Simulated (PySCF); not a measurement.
# C₅H₁₂O: NMR shielding calculation

- system: C₅H₁₂O
- method: GIAO WP04/pcSseg-1 NMR shielding, non-relativistic, IEF-PCM chloroform (PySCF 2.14.0)

The geometry comes from this level: PBE0-D3(BJ)/def2-SVP. Figures and captions count atoms from 1; the log counts them from 0 in places.

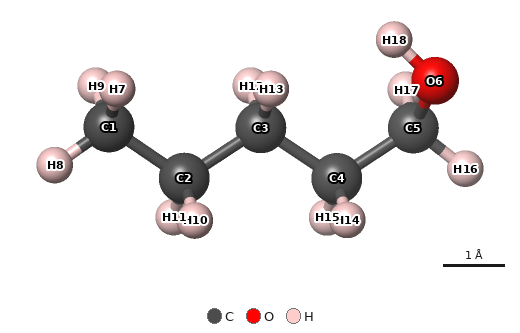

**Figure 1.** The input geometry (ball-and-stick view, seen at a tilt; atoms are numbered from 1 in the order of the input).

**The input**
```
{"job": {"xc": "WP04", "basis": "pcSseg-1", "solvent": "chloroform", "kind": "nmr", "pop": false}, "charge": 0, "multiplicity": 1}
C      2.572509     0.688471     0.165242
C      1.385023     0.185046    -0.639224
C      0.127365    -0.011299     0.195810
C     -1.073520    -0.497626    -0.602577
C     -2.330090    -0.687367     0.233416
O     -2.795458     0.500689     0.819236
H      2.350748     1.658120     0.639738
H      3.463572     0.824316    -0.466110
H      2.839253    -0.016565     0.969194
H      1.164124     0.890692    -1.459348
H      1.644534    -0.769754    -1.129937
H      0.339769    -0.724515     1.014641
H     -0.123900     0.949070     0.683347
H     -1.294214     0.221961    -1.410072
H     -0.828416    -1.456219    -1.093398
H     -3.146896    -1.055795    -0.407250
H     -2.150725    -1.472884     0.997529
H     -2.152438     0.779976     1.478106
```

The first line tells a small driver script what to run in PySCF; the rest is the geometry in Å.

Run on 1 CPU thread, shared host.

Run as:
```bash
OMP_NUM_THREADS=1 python <driver script> task.json out
```

**What the program printed**
```
coarse grid: 13960 points
cycle   1  E = -279.4502081724  dE =  3.212e-01  |g| = 1.024e+00  |ddm| = 3.575e+00
cycle   2  E = -279.2325290981  dE =  2.177e-01  |g| = 1.462e+00  |ddm| = 1.920e+00
cycle   3  E = -279.6572881814  dE = -4.248e-01  |g| = 1.404e-01  |ddm| = 1.316e+00
cycle   4  E = -279.6605215242  dE = -3.233e-03  |g| = 5.652e-02  |ddm| = 1.278e-01
cycle   5  E = -279.6612754906  dE = -7.540e-04  |g| = 6.900e-03  |ddm| = 4.694e-02
cycle   6  E = -279.6612849829  dE = -9.492e-06  |g| = 2.092e-03  |ddm| = 6.896e-03
final grid: 131712 points
cycle   7  E = -279.7322820174  dE = -6.442e-05  |g| = 1.033e-02  |ddm| = 3.110e-02
cycle   8  E = -279.7322604261  dE =  2.159e-05  |g| = 1.423e-02  |ddm| = 1.896e-02
cycle   9  E = -279.7323080981  dE = -4.767e-05  |g| = 1.189e-03  |ddm| = 1.084e-02
cycle  10  E = -279.7323083422  dE = -2.441e-07  |g| = 2.443e-04  |ddm| = 9.377e-04
cycle  11  E = -279.7323083526  dE = -1.041e-08  |g| = 5.809e-05  |ddm| = 1.959e-04
cycle  12  E = -279.7323083533  dE = -6.777e-10  |g| = 2.290e-05  |ddm| = 5.549e-05
```

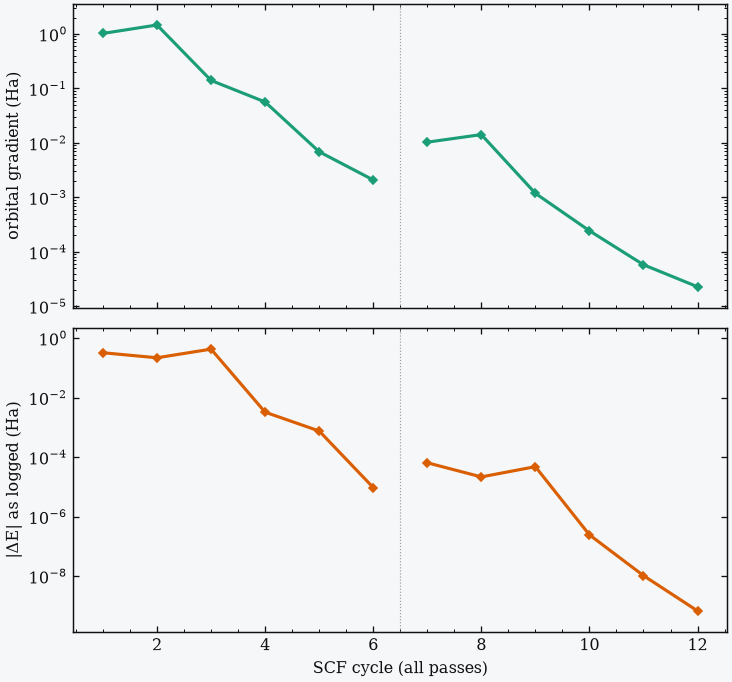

**Figure 2.** Convergence of the self-consistent field: orbital gradient and size of the energy change against the SCF cycle. The dotted line marks the change from a coarse to the final integration grid. The first 6 cycles use a coarse grid, the final grid takes over at cycle 7, and the field converges after 12 cycles in all.

```
converged SCF energy = -279.7323083533

GIAO shielding tensors (ppm)
atom      isotropic    diamagn.    paramagn.     s11        s22        s33       span
  0 C      154.676     246.030     -91.355    143.739    148.038    172.250     28.511
  1 C      144.193     248.737    -104.544    132.168    142.086    158.324     26.156
  2 C      141.007     253.767    -112.760    121.512    143.552    157.958     36.445
  3 C      135.704     250.571    -114.866    123.091    132.576    151.446     28.354
  4 C      105.561     244.869    -139.308     77.761     98.641    140.281     62.520
  5 O      295.282     392.265     -96.983    278.284    290.954    316.607     38.323
  6 H       30.644      30.053       0.591     26.886     29.114     35.932      9.046
  7 H       30.408      26.727       3.681     26.320     27.804     37.099     10.779
  8 H       30.647      29.834       0.813     26.939     28.972     36.029      9.089
  9 H       30.411      32.489      -2.078     25.834     30.429     34.970      9.136
 10 H       30.375      32.233      -1.858     25.853     30.342     34.930      9.076
 11 H       30.716      35.439      -4.723     26.516     31.091     34.541      8.024
 12 H       30.357      36.133      -5.775     25.502     32.025     33.546      8.044
 13 H       30.113      32.876      -2.763     26.131     29.931     34.276      8.145
 14 H       30.440      32.830      -2.390     26.244     30.105     34.970      8.726
 15 H       28.044      27.272       0.772     23.449     27.978     32.706      9.257
 16 H       28.100      30.127      -2.027     23.640     28.012     32.647      9.007
 17 H       30.514      33.817      -3.303     21.215     29.406     40.922     19.707
```

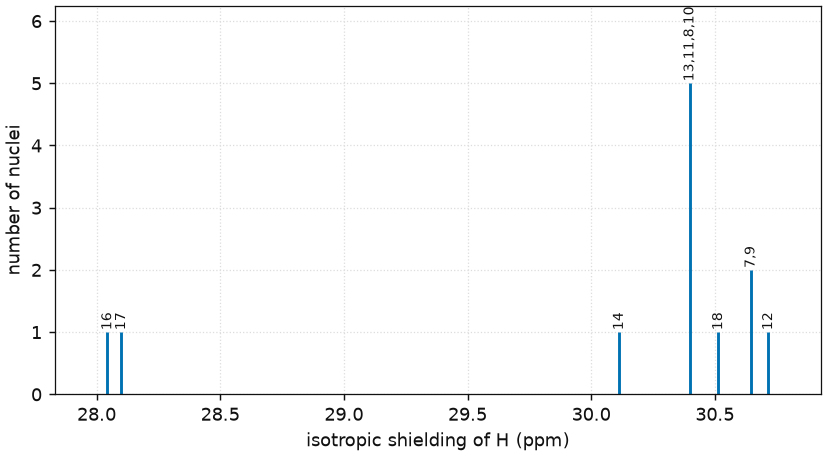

**Figure 3.** Isotropic shieldings of the hydrogen nuclei in this fixed geometry, labelled by atom number; shielding grows to the right, so chemical shift grows to the left. The least shielded is H16 (28.0 ppm), the most shielded H12 (30.7 ppm).

**Key numbers**

```json
{"quantity": "outcome", "value": "converged"}
{"quantity": "total energy", "value": "−279.732308 hartree"}
{"quantity": "HOMO", "value": "−8.87 eV"}
{"quantity": "LUMO", "value": "0.00 eV"}
{"quantity": "dipole moment", "value": "2.03 D"}
{"quantity": "isotropic shielding, C", "value": "105.6 to 154.7 ppm"}
{"quantity": "isotropic shielding, O", "value": "295.3 ppm"}
{"quantity": "isotropic shielding, H", "value": "28.0 to 30.7 ppm"}
{"quantity": "wall time", "value": "16 s"}
{"quantity": "peak memory", "value": "1.1 GiB"}
```

Hardware used: one thread of Arm Neoverse V1. The machine was shared with other jobs.
